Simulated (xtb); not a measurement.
Geometry relaxation, with input and output: SF2 (part 2 of 2)

Continued. System: SF2 (sulfur difluoride), SMILES FSF. Method: GFN2-xTB (xtb 6.7.1). 

Geometry of the input (Å):
```
F  0.5288  1.0686  0.4205
S  -0.6509  0.0883  -0.2942
F  0.2556  -1.2918  -0.0486
```

Log, continued
```
 iter      E             dE          RMSdq      gap      omega  full diag
   1    -12.6929531 -0.126930E+02  0.800E-02    2.48       0.0  T
   2    -12.6929535 -0.377117E-06  0.343E-02    2.48       1.7  T
   3    -12.6929536 -0.749974E-07  0.515E-03    2.48      11.2  T
   4    -12.6929536 -0.280641E-08  0.281E-03    2.48      20.6  T
   5    -12.6929536 -0.105463E-08  0.529E-04    2.48     109.0  T
   6    -12.6929536 -0.219860E-10  0.163E-04    2.48     355.0  T
     SCC iter.                  ...        0 min,  0.000 sec
     gradient                   ...        0 min,  0.000 sec
 * total energy  :   -12.6866292 Eh     change       -0.4955337E-05 Eh
   gradient norm :     0.0005846 Eh/α   predicted    -0.6645462E-05 (  34.11%)
   displ. norm   :     0.0073649 α      lambda       -0.2303100E-05
   maximum displ.:     0.0073046 α      in ANC's #1, #2, #3, ...

........................................................................
.............................. CYCLE    6 ..............................
........................................................................

 iter      E             dE          RMSdq      gap      omega  full diag
   1    -12.6929123 -0.126929E+02  0.269E-02    2.49       0.0  T
   2    -12.6929123 -0.387048E-07  0.117E-02    2.49       5.0  T
   3    -12.6929123 -0.861491E-08  0.164E-03    2.49      35.2  T
   4    -12.6929123 -0.308551E-09  0.866E-04    2.49      66.7  T
   5    -12.6929123 -0.110616E-09  0.208E-04    2.49     278.2  T
     SCC iter.                  ...        0 min,  0.000 sec
     gradient                   ...        0 min,  0.000 sec
 * total energy  :   -12.6866309 Eh     change       -0.1712855E-05 Eh
   gradient norm :     0.0000647 Eh/α   predicted    -0.1151384E-05 ( -32.78%)
   displ. norm   :     0.0001008 α      lambda       -0.4191632E-08
   maximum displ.:     0.0000948 α      in ANC's #2, #3, #1, ...

........................................................................
.............................. CYCLE    7 ..............................
........................................................................

 iter      E             dE          RMSdq      gap      omega  full diag
   1    -12.6929137 -0.126929E+02  0.751E-04    2.49       0.0  T
   2    -12.6929137 -0.565207E-09  0.526E-04    2.49     109.7  T
   3    -12.6929137 -0.668265E-11  0.367E-04    2.49     157.4  T
     SCC iter.                  ...        0 min,  0.000 sec
     gradient                   ...        0 min,  0.000 sec
 * total energy  :   -12.6866309 Eh     change       -0.3840650E-08 Eh
   gradient norm :     0.0000325 Eh/α   predicted    -0.1999761E-08 ( -47.93%)
   displ. norm   :     0.0000792 α      lambda        0.1172956E-08
   maximum displ.:     0.0000726 α      in ANC's #3, #2, #1, ...

   *** GEOMETRY OPTIMIZATION CONVERGED AFTER 7 ITERATIONS ***

------------------------------------------------------------------------
 total energy gain   :        -0.0026365 Eh       -1.6545 kcal/mol
 total RMSD          :         0.0827353 a0        0.0438 Å
 total power (kW/mol):        -0.9888941 (step)-1025.9639 (real)
------------------------------------------------------------------------

 ANCopt (total)                0 d,  0 h,  0 min,  0.007 sec
 optimizer setup                ...        0 min,  0.000 sec (  0.917%)
 model hessian                  ...        0 min,  0.000 sec (  0.475%)
 ANC generation                 ...        0 min,  0.000 sec (  0.366%)
 coordinate transformation      ...        0 min,  0.000 sec (  0.315%)
 single point calculation       ...        0 min,  0.006 sec ( 91.108%)
 optimization log               ...        0 min,  0.000 sec (  1.994%)
 hessian update                 ...        0 min,  0.000 sec (  0.175%)
 rational function              ...        0 min,  0.000 sec (  2.165%)

================
 final structure:
================
3
 xtb: 6.7.1
F            0.50060625549820        1.08563255895452        0.40918524556949
S           -0.59767341234287        0.08564044109064       -0.26856367279988
F            0.23049715684468       -1.30616300004516       -0.06284157276961

 Bond Distances (Angstroems)
 ---------------------------
F1-S2=1.6327         S2-F1=1.6327         S2-F3=1.6326         F3-S2=1.6326
 S  F  Rav=1.6326 sigma=0.0000  Rmin=1.6326  Rmax=1.6327     2

 selected bond angles (degree)
 --------------------
F3-S2-F1= 97.39

 selected dihedral angles (degree)
 ---------------------------------

           -------------------------------------------------
          |                Final Singlepoint                |
           -------------------------------------------------

          ...................................................
          :                      SETUP                      :
          :.................................................:
          :  # basis functions                  18          :
          :  # atomic orbitals                  17          :
          :  # shells                            7          :
          :  # electrons                        20          :
          :  max. iterations                   250          :
          :  Hamiltonian                  GFN2-xTB          :
          :  restarted?                      false          :
          :  GBSA solvation                  false          :
          :  PC potential                    false          :
          :  electronic temp.          300.0000000     K    :
          :  accuracy                    1.0000000          :
          :  -> integral cutoff          0.2500000E+02      :
          :  -> integral neglect         0.1000000E-07      :
          :  -> SCF convergence          0.1000000E-05 Eh   :
          :  -> wf. convergence          0.1000000E-03 e    :
          :  Broyden damping             0.4000000          :
          :  net charge                          0          :
          :  unpaired electrons                  0          :
          ...................................................

 iter      E             dE          RMSdq      gap      omega  full diag
   1    -12.6929137 -0.126929E+02  0.583E-05    2.49       0.0  T
   2    -12.6929137 -0.275335E-12  0.285E-05    2.49    2023.6  T
   3    -12.6929137 -0.479616E-13  0.266E-06    2.49   21740.2  T

   *** convergence criteria satisfied after 3 iterations ***

         #    Occupation            Energy/Eh            Energy/eV
      -------------------------------------------------------------
         1        2.0000           -0.8499779             -23.1291
       ...           ...                  ...                  ...
         4        2.0000           -0.5802154             -15.7885
         5        2.0000           -0.5676716             -15.4471
         6        2.0000           -0.5512491             -15.0003
         7        2.0000           -0.5328148             -14.4986
         8        2.0000           -0.5275661             -14.3558
         9        2.0000           -0.5263009             -14.3214
        10        2.0000           -0.3871551             -10.5350 (HOMO)
        11                         -0.2956838              -8.0460 (LUMO)
        12                         -0.2382507              -6.4831
        13                         -0.0018582              -0.0506
        14                          0.0016337               0.0445
        15                          0.0155673               0.4236
       ...                                ...                  ...
        17                          0.5601568              15.2426
      -------------------------------------------------------------
                  HL-Gap            0.0914713 Eh            2.4891 eV
             Fermi-level           -0.3414194 Eh           -9.2905 eV

 SCC (total)                   0 d,  0 h,  0 min,  0.001 sec
 SCC setup                      ...        0 min,  0.000 sec (  3.826%)
 Dispersion                     ...        0 min,  0.000 sec (  0.626%)
 classical contributions        ...        0 min,  0.000 sec (  0.283%)
 integral evaluation            ...        0 min,  0.000 sec ( 30.392%)
 iterations                     ...        0 min,  0.000 sec ( 22.018%)
 molecular gradient             ...        0 min,  0.000 sec ( 37.821%)
 printout                       ...        0 min,  0.000 sec (  4.405%)

         :::::::::::::::::::::::::::::::::::::::::::::::::::::
         ::                     SUMMARY                     ::
         :::::::::::::::::::::::::::::::::::::::::::::::::::::
         :: total energy             -12.686630933961 Eh    ::
         :: gradient norm              0.000032088938 Eh/a0 ::
         :: HOMO-LUMO gap              2.489060420730 eV    ::
         ::.................................................::
         :: SCC energy               -12.692913699272 Eh    ::
         :: -> isotropic ES            0.017487609948 Eh    ::
         :: -> anisotropic ES         -0.000191303429 Eh    ::
         :: -> anisotropic XC          0.002543326668 Eh    ::
         :: -> dispersion             -0.000873792718 Eh    ::
         :: repulsion energy           0.006282765311 Eh    ::
         :: add. restraining           0.000000000000 Eh    ::
         :: total charge              -0.000000000000 e     ::
         :::::::::::::::::::::::::::::::::::::::::::::::::::::

           -------------------------------------------------
          |                Property Printout                |
           -------------------------------------------------

    * Orbital Energies and Occupations

         #    Occupation            Energy/Eh            Energy/eV
      -------------------------------------------------------------
         1        2.0000           -0.8499779             -23.1291
         2        2.0000           -0.8379025             -22.8005
         3        2.0000           -0.7346171             -19.9899
         4        2.0000           -0.5802154             -15.7885
         5        2.0000           -0.5676716             -15.4471
         6        2.0000           -0.5512491             -15.0003
         7        2.0000           -0.5328148             -14.4986
         8        2.0000           -0.5275661             -14.3558
         9        2.0000           -0.5263009             -14.3214
        10        2.0000           -0.3871551             -10.5350 (HOMO)
        11                         -0.2956838              -8.0460 (LUMO)
        12                         -0.2382507              -6.4831
        13                         -0.0018582              -0.0506
        14                          0.0016337               0.0445
        15                          0.0155673               0.4236
        16                          0.2057295               5.5982
        17                          0.5601568              15.2426
      -------------------------------------------------------------
                  HL-Gap            0.0914713 Eh            2.4891 eV
             Fermi-level           -0.3414194 Eh           -9.2905 eV

     #   Z          covCN         q      C6AA      α(0)
     1   9 F        0.787    -0.213    11.366     3.982
     2  16 S        1.574     0.425   124.736    18.808
     3   9 F        0.787    -0.213    11.365     3.982

 Mol. C6AA /au·bohr⁶  :        312.194939
 Mol. C8AA /au·bohr⁸  :      11000.183873
 Mol. α(0) /au        :         26.772111

Wiberg/Mayer (AO) data.
largest (>0.10) Wiberg bond orders for each atom

 ---------------------------------------------------------------------------
     #   Z sym  total        # sym  WBO       # sym  WBO       # sym  WBO
 ---------------------------------------------------------------------------
     1   9 F    1.170 --     2 S    1.126
     2  16 S    2.252 --     3 F    1.126     1 F    1.126
     3   9 F    1.170 --     2 S    1.126
 ---------------------------------------------------------------------------

Topologies differ in total number of bonds
Writing topology from bond orders to xtbtopo.mol

molecular dipole:
                 x           y           z       tot (Debye)
 q only:       -0.774       0.157      -0.355
   full:       -0.627       0.127      -0.287       1.782
molecular quadrupole (traceless):
                xx          xy          yy          xz          yz          zz
 q only:        1.411      -0.393      -2.324       0.149      -0.652       0.913
  q+dip:        1.101      -0.291      -2.890      -0.603      -0.865       1.789
   full:        1.241      -0.350      -2.168       0.049      -0.617       0.927

           -------------------------------------------------
          |                Geometry Summary                 |
           -------------------------------------------------

      molecular mass/u    :       70.0615937
   center of mass at/Å    :       -0.0752834      -0.0206059      -0.0289954
  moments of inertia/u·Å² :        0.2019503E+02   0.5715152E+02   0.7734655E+02
rotational constants/cm⁻¹ :        0.8347418E+00   0.2949638E+00   0.2179494E+00

optimized geometry written to: xtbopt.xyz

           -------------------------------------------------
          | TOTAL ENERGY              -12.686630933961 Eh   |
          | GRADIENT NORM               0.000032088938 Eh/α |
          | HOMO-LUMO GAP               2.489060420730 eV   |
           -------------------------------------------------

------------------------------------------------------------------------
------------------------------------------------------------------------
 total:
 *  cpu-time:     0 d,  0 h,  0 min,  0.016 sec
 * ratio c/w:     1.000 speedup
 SCF:
 *  cpu-time:     0 d,  0 h,  0 min,  0.002 sec
 * ratio c/w:     0.999 speedup
 ANC optimizer:
 *  cpu-time:     0 d,  0 h,  0 min,  0.008 sec
 * ratio c/w:     1.000 speedup
```

File xtbopt.xyz
```
3
 energy: -12.686630933961 gnorm: 0.000032088938 xtb: 6.7.1
F            0.50060625549820        1.08563255895452        0.40918524556949
S           -0.59767341234287        0.08564044109064       -0.26856367279988
F            0.23049715684468       -1.30616300004516       -0.06284157276961
```

Standard error
```
normal termination of xtb
```

Trajectory as extended XYZ (Å, eV, eV/Å), 7 frames, from step=0 to step=6
```
3
Properties=species:S:1:pos:R:3 step=0 energy=-345.14907
F     0.5288    1.0686    0.4205
S    -0.6509    0.0883   -0.2942
F     0.2556   -1.2918   -0.0486
3
Properties=species:S:1:pos:R:3 step=1 energy=-345.19377
F     0.5170    1.0857    0.4172
S    -0.6259    0.0858   -0.2823
F     0.2423   -1.3064   -0.0571
3
Properties=species:S:1:pos:R:3 step=2 energy=-345.22014
F     0.5004    1.0954    0.4105
S    -0.5945    0.0842   -0.2672
F     0.2275   -1.3145   -0.0655
3
Properties=species:S:1:pos:R:3 step=3 energy=-345.22063
F     0.5002    1.0909    0.4097
S    -0.5954    0.0848   -0.2676
F     0.2286   -1.3106   -0.0644
3
Properties=species:S:1:pos:R:3 step=4 energy=-345.22077
F     0.5008    1.0830    0.4089
S    -0.5987    0.0859   -0.2690
F     0.2314   -1.3038   -0.0621
3
Properties=species:S:1:pos:R:3 step=5 energy=-345.22081
F     0.5006    1.0857    0.4092
S    -0.5977    0.0856   -0.2686
F     0.2305   -1.3061   -0.0628
3
Properties=species:S:1:pos:R:3 step=6 energy=-345.22082
F     0.5006    1.0856    0.4092
S    -0.5977    0.0856   -0.2686
F     0.2305   -1.3062   -0.0628
```

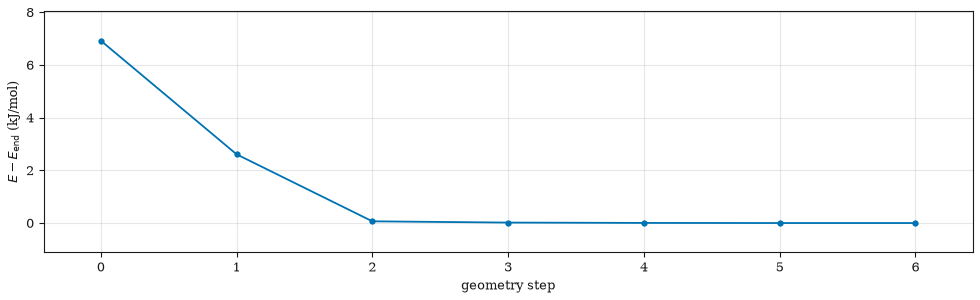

Progress of the relaxation, step by step (steps are counted from 0).

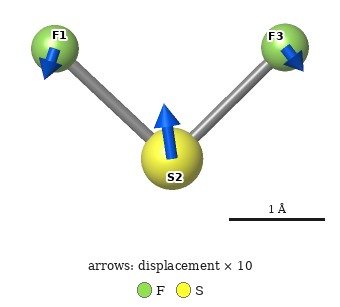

The starting structure with the displacements as blue arrows, magnified 10 times (ball-and-stick view, seen at a tilt). The two geometries are laid on each other by the best rigid fit. After 6 geometry steps the energy has fallen by 6.92 kJ/mol. S2 moves most after the best rigid fit: 0.059 Å. Largest moves by element: S 0.059 Å, F 0.035 Å. Distances before and after: F1–S2 1.692 → 1.633 Å, S2–F3 1.669 → 1.633 Å. Among the angles that change: F1–S2–F3 92.2° → 97.4°. (Atoms are counted from 1 in the order of the input.)

Results in brief

```csv
quantity,value
outcome,converged
electrons treated,20
total energy,−12.686631 hartree
dispersion energy,−0.000874 hartree
basis functions,18
HOMO,−10.54 eV
LUMO,−8.05 eV
dipole moment,1.78 D
hardware,"1 thread of Intel Xeon (Sapphire Rapids), 64 GiB of memory available, shared host"
peak memory,0.071 GiB
```

Settings noted for this run: method = gfn2-xtb; task = optimise; x = {"model_hessian": "lindh-d2"}; opt_level = tight; partner = base.
